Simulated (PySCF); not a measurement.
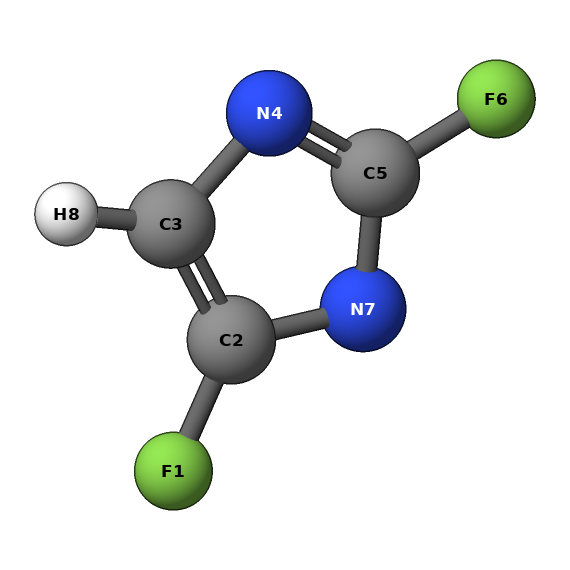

The questions are on isotropic NMR shieldings of the C atoms. State: charge −1, singlet. Computed geometry: PBE0-D3(BJ)/def2-SVP optimisation. No frequency run is at hand to confirm it as a minimum. Method: GIAO ωB97X-D/pcSseg-2 NMR shielding, non-relativistic, gas phase (PySCF 2.14.0).

List the isotropic NMR shieldings of the C atoms.

```tsv
atom	σ (ppm)
C2	17.6
C3	86.1
C5	20.9
```

Timing: the wB97X-D/pcSseg-2 NMR shielding run behind this (8 atoms in its input) took 37 s of wall time on one thread (processor not recorded).
